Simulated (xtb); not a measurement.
GaH$_{2}$OF: geometry relaxation (part 2 of 3)

GaH$_{2}$OF, SMILES [OH][GaH][F]; GFN1-xTB (xtb 6.7.1). The geometry comes from this level: PBE0-D4/def2-TZVP.

Geometry of the input (Å):
```
O  -1.1304  -0.5887  -0.2838
Ga 0.3837  0.2805  0.0156
F  0.4383  1.7778  -0.8812
H  -1.2106  -1.4207  0.1872
H  1.5690  -0.1226  0.9209
```

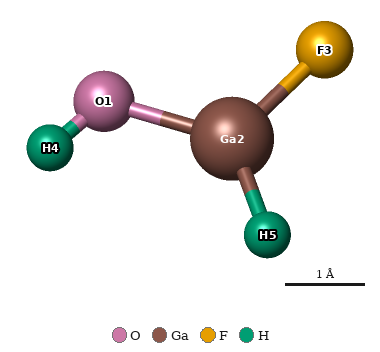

Fig. 1: The input geometry (ball-and-stick view, seen at a tilt; atoms are numbered from 1 in the order of the input). Sticks mark near contacts.

Log, continued:
```
........................................................................
.............................. CYCLE    5 ..............................
........................................................................

 iter      E             dE          RMSdq      gap      omega  full diag
   1    -12.3519074 -0.123519E+02  0.408E-02    7.24       0.0  T
   2    -12.3519114 -0.402060E-05  0.172E-02    7.25       2.6  T
   3    -12.3519115 -0.218776E-07  0.765E-03    7.25       5.8  T
   4    -12.3519115 -0.388033E-08  0.877E-04    7.25      51.0  T
   5    -12.3519115 -0.320374E-08  0.198E-04    7.25     226.1  T
   6    -12.3519115 -0.950546E-10  0.563E-05    7.25     794.2  T
     SCC iter.                  ...        0 min,  0.000 sec
     gradient                   ...        0 min,  0.001 sec
 * total energy  :   -12.3100824 Eh     change       -0.1589215E-03 Eh
   gradient norm :     0.0067054 Eh/α   predicted    -0.1199877E-03 ( -24.50%)
   displ. norm   :     0.0614588 α      lambda       -0.1238090E-03
   maximum displ.:     0.0384868 α      in ANC's #1, #5, #4, ...

........................................................................
.............................. CYCLE    6 ..............................
........................................................................

 iter      E             dE          RMSdq      gap      omega  full diag
   1    -12.3521886 -0.123522E+02  0.327E-02    7.23       0.0  T
   2    -12.3521908 -0.224594E-05  0.130E-02    7.23       3.4  T
   3    -12.3521908 -0.295024E-07  0.677E-03    7.23       6.6  T
   4    -12.3521909 -0.241369E-07  0.106E-03    7.23      42.4  T
   5    -12.3521909 -0.150844E-08  0.174E-04    7.23     257.2  T
   6    -12.3521909 -0.444889E-10  0.165E-05    7.23    2706.1  T
     SCC iter.                  ...        0 min,  0.000 sec
     gradient                   ...        0 min,  0.001 sec
 * total energy  :   -12.3101437 Eh     change       -0.6130348E-04 Eh
   gradient norm :     0.0051511 Eh/α   predicted    -0.6213736E-04 (   1.36%)
   displ. norm   :     0.0836230 α      lambda       -0.1402358E-03
   maximum displ.:     0.0585070 α      in ANC's #1, #5, #4, ...

........................................................................
.............................. CYCLE    7 ..............................
........................................................................

 iter      E             dE          RMSdq      gap      omega  full diag
   1    -12.3523045 -0.123523E+02  0.376E-02    7.21       0.0  T
   2    -12.3523073 -0.279302E-05  0.152E-02    7.21       3.0  T
   3    -12.3523074 -0.782581E-07  0.821E-03    7.21       5.4  T
   4    -12.3523074 -0.449460E-07  0.169E-03    7.21      26.5  T
   5    -12.3523074 -0.146581E-08  0.184E-04    7.21     243.0  T
   6    -12.3523074 -0.464500E-10  0.562E-05    7.21     795.9  T
     SCC iter.                  ...        0 min,  0.000 sec
     gradient                   ...        0 min,  0.001 sec
 * total energy  :   -12.3101805 Eh     change       -0.3683894E-04 Eh
   gradient norm :     0.0040508 Eh/α   predicted    -0.7060950E-04 (  91.67%)
   displ. norm   :     0.0283757 α      lambda       -0.5035617E-04
   maximum displ.:     0.0241911 α      in ANC's #1, #3, #4, ...

........................................................................
.............................. CYCLE    8 ..............................
........................................................................

 iter      E             dE          RMSdq      gap      omega  full diag
   1    -12.3524218 -0.123524E+02  0.112E-02    7.23       0.0  T
   2    -12.3524224 -0.695675E-06  0.257E-03    7.23      17.4  T
   3    -12.3524225 -0.397953E-08  0.124E-03    7.23      36.1  T
   4    -12.3524225  0.243610E-10  0.366E-04    7.23     122.3  T
   5    -12.3524225 -0.416218E-10  0.838E-06    7.23    5339.8  T
   6    -12.3524225 -0.314415E-12  0.375E-06    7.23   11911.7  T
     SCC iter.                  ...        0 min,  0.000 sec
     gradient                   ...        0 min,  0.001 sec
 * total energy  :   -12.3102135 Eh     change       -0.3298564E-04 Eh
   gradient norm :     0.0022675 Eh/α   predicted    -0.2519899E-04 ( -23.61%)
   displ. norm   :     0.0173538 α      lambda       -0.1550657E-04
   maximum displ.:     0.0145369 α      in ANC's #3, #1, #8, ...

........................................................................
.............................. CYCLE    9 ..............................
........................................................................

 iter      E             dE          RMSdq      gap      omega  full diag
   1    -12.3525239 -0.123525E+02  0.989E-03    7.23       0.0  T
   2    -12.3525246 -0.688871E-06  0.210E-03    7.23      21.3  T
   3    -12.3525246 -0.937593E-08  0.830E-04    7.23      53.9  T
   4    -12.3525246 -0.421197E-09  0.348E-04    7.23     128.7  T
   5    -12.3525246 -0.571987E-10  0.125E-04    7.23     358.2  T
   6    -12.3525246 -0.992273E-11  0.154E-05    7.23    2899.2  T
     SCC iter.                  ...        0 min,  0.000 sec
     gradient                   ...        0 min,  0.001 sec
 * total energy  :   -12.3102230 Eh     change       -0.9497235E-05 Eh
   gradient norm :     0.0006674 Eh/α   predicted    -0.7755713E-05 ( -18.34%)
   displ. norm   :     0.0165649 α      lambda       -0.2374496E-05
   maximum displ.:     0.0143414 α      in ANC's #3, #5, #6, ...

........................................................................
.............................. CYCLE   10 ..............................
........................................................................

 iter      E             dE          RMSdq      gap      omega  full diag
   1    -12.3525386 -0.123525E+02  0.592E-03    7.23       0.0  T
   2    -12.3525388 -0.233118E-06  0.198E-03    7.23      22.6  T
   3    -12.3525388 -0.387328E-08  0.106E-03    7.23      42.2  T
   4    -12.3525388 -0.122094E-09  0.362E-04    7.23     123.5  T
   5    -12.3525388 -0.105503E-09  0.879E-05    7.23     508.7  T
   6    -12.3525388 -0.717471E-11  0.147E-05    7.23    3034.5  T
     SCC iter.                  ...        0 min,  0.000 sec
     gradient                   ...        0 min,  0.001 sec
 * total energy  :   -12.3102243 Eh     change       -0.1288307E-05 Eh
   gradient norm :     0.0004561 Eh/α   predicted    -0.1187162E-05 (  -7.85%)
   displ. norm   :     0.0044516 α      lambda       -0.3913503E-06
   maximum displ.:     0.0036730 α      in ANC's #3, #5, #1, ...

........................................................................
.............................. CYCLE   11 ..............................
........................................................................

 iter      E             dE          RMSdq      gap      omega  full diag
   1    -12.3526294 -0.123526E+02  0.151E-03    7.23       0.0  T
   2    -12.3526294 -0.101280E-07  0.362E-04    7.23     123.6  T
   3    -12.3526294 -0.238979E-09  0.144E-04    7.23     311.0  T
   4    -12.3526294 -0.241585E-11  0.608E-05    7.23     735.3  T
     SCC iter.                  ...        0 min,  0.000 sec
     gradient                   ...        0 min,  0.001 sec
 * total energy  :   -12.3102244 Eh     change       -0.1630925E-06 Eh
   gradient norm :     0.0003735 Eh/α   predicted    -0.1967211E-06 (  20.62%)
   displ. norm   :     0.0015391 α      lambda       -0.1503026E-06
   maximum displ.:     0.0010358 α      in ANC's #4, #5, #8, ...

........................................................................
.............................. CYCLE   12 ..............................
........................................................................

 iter      E             dE          RMSdq      gap      omega  full diag
   1    -12.3525919 -0.123526E+02  0.108E-03    7.23       0.0  T
   2    -12.3525919 -0.475621E-08  0.424E-04    7.23     105.5  T
   3    -12.3525919 -0.119316E-09  0.212E-04    7.23     211.1  T
   4    -12.3525919 -0.192006E-10  0.604E-05    7.23     740.7  T
   5    -12.3525919 -0.307310E-11  0.124E-05    7.23    3615.0  T
     SCC iter.                  ...        0 min,  0.000 sec
     gradient                   ...        0 min,  0.001 sec
 * total energy  :   -12.3102245 Eh     change       -0.6930464E-07 Eh
   gradient norm :     0.0001210 Eh/α   predicted    -0.7333731E-07 (   5.82%)
   displ. norm   :     0.0007273 α      lambda       -0.2569719E-07
   maximum displ.:     0.0004984 α      in ANC's #3, #4, #8, ...

   *** GEOMETRY OPTIMIZATION CONVERGED AFTER 12 ITERATIONS ***

------------------------------------------------------------------------
 total energy gain   :        -0.0022700 Eh       -1.4245 kcal/mol
 total RMSD          :         0.1961908 a0        0.1038 Å
 total power (kW/mol):        -0.4966674 (step) -263.3392 (real)
------------------------------------------------------------------------

 ANCopt (total)                0 d,  0 h,  0 min,  0.023 sec
 optimizer setup                ...        0 min,  0.000 sec (  0.236%)
 model hessian                  ...        0 min,  0.000 sec (  0.340%)
 ANC generation                 ...        0 min,  0.000 sec (  0.308%)
 coordinate transformation      ...        0 min,  0.000 sec (  0.179%)
 single point calculation       ...        0 min,  0.022 sec ( 95.530%)
 optimization log               ...        0 min,  0.000 sec (  1.140%)
 hessian update                 ...        0 min,  0.000 sec (  0.109%)
 rational function              ...        0 min,  0.000 sec (  1.132%)

================
 final structure:
================
5
 xtb: 6.7.1
O           -1.05797927783535       -0.59566969624393       -0.23926711003525
Ga           0.43589573079324        0.27822659006245        0.04583410174232
F            0.40843475939608        1.71808902163004       -0.86077709168339
H           -1.36029320195450       -1.43174350787328        0.11112117517794
H            1.62394198960054       -0.04260240757528        0.90178892479838

 Bond Distances (Angstroems)
 ---------------------------
O1-Ga2=1.7540        O1-H4=0.9556         Ga2-O1=1.7540        Ga2-F3=1.7017        Ga2-H5=1.4990        F3-Ga2=1.7017
H4-O1=0.9556         H5-Ga2=1.4990
 O  H  Rav=0.9556 sigma=0.0000  Rmin=0.9556  Rmax=0.9556     1
 Ga H  Rav=1.4990 sigma=0.0000  Rmin=1.4990  Rmax=1.4990     1
 Ga O  Rav=1.7540 sigma=0.0000  Rmin=1.7540  Rmax=1.7540     1
 Ga F  Rav=1.7017 sigma=0.0000  Rmin=1.7017  Rmax=1.7017     1

 selected bond angles (degree)
 --------------------
H4-O1-Ga2=130.22               F3-Ga2-O1=108.74               H5-Ga2-O1=131.39               H5-Ga2-F3=119.87

 selected dihedral angles (degree)
 ---------------------------------
F3-Ga2-O1-H4=180.00           H5-Ga2-O1-H4=  0.00
           -------------------------------------------------
          |                Final Singlepoint                |
           -------------------------------------------------

          ...................................................
          :                      SETUP                      :
          :.................................................:
          :  # basis functions                  22          :
          :  # atomic orbitals                  21          :
          :  # shells                           11          :
          :  # electrons                        18          :
          :  # halogen bonds                     0          :
          :  max. iterations                   250          :
          :  Hamiltonian                  GFN1-xTB          :
          :  restarted?                      false          :
          :  GBSA solvation                  false          :
          :  PC potential                    false          :
          :  electronic temp.          300.0000000     K    :
          :  accuracy                    1.0000000          :
          :  -> integral cutoff          0.2500000E+02      :
          :  -> integral neglect         0.1000000E-07      :
          :  -> SCF convergence          0.1000000E-05 Eh   :
          :  -> wf. convergence          0.2000000E-04 e    :
          :  Broyden damping             0.4000000          :
          :  net charge                          0          :
          :  unpaired electrons                  0          :
          ...................................................

 iter      E             dE          RMSdq      gap      omega  full diag
   1    -12.3525919 -0.123526E+02  0.294E-06    7.23       0.0  T
   2    -12.3525919 -0.230926E-13  0.119E-06    7.23   37730.0  T
   3    -12.3525919  0.177636E-13  0.282E-07    7.23  100000.0  T

   *** convergence criteria satisfied after 3 iterations ***

         #    Occupation            Energy/Eh            Energy/eV
      -------------------------------------------------------------
         1        2.0000           -0.7808614             -21.2483
       ...           ...                  ...                  ...
         3        2.0000           -0.6009005             -16.3513
         4        2.0000           -0.5515061             -15.0072
         5        2.0000           -0.5089564             -13.8494
         6        2.0000           -0.5012533             -13.6398
         7        2.0000           -0.4857458             -13.2178
         8        2.0000           -0.4855814             -13.2133
         9        2.0000           -0.4684608             -12.7475 (HOMO)
        10                         -0.2027301              -5.5166 (LUMO)
        11                         -0.1556734              -4.2361
        12                         -0.1267481              -3.4490
        13                         -0.0784871              -2.1357
        14                         -0.0749621              -2.0398
       ...                                ...                  ...
        21                          0.9566918              26.0329
      -------------------------------------------------------------
                  HL-Gap            0.2657307 Eh            7.2309 eV
             Fermi-level           -0.3355954 Eh           -9.1320 eV
```

The xtb run behind this (5 atoms in its input) took 0.11 s of wall time on one thread of Intel Xeon 6975P-C (Granite Rapids). Command: `xtb geom.xyz --gfn1 --uhf 0 --ohess vtight | tee xtb.out`. The host was shared with other jobs.
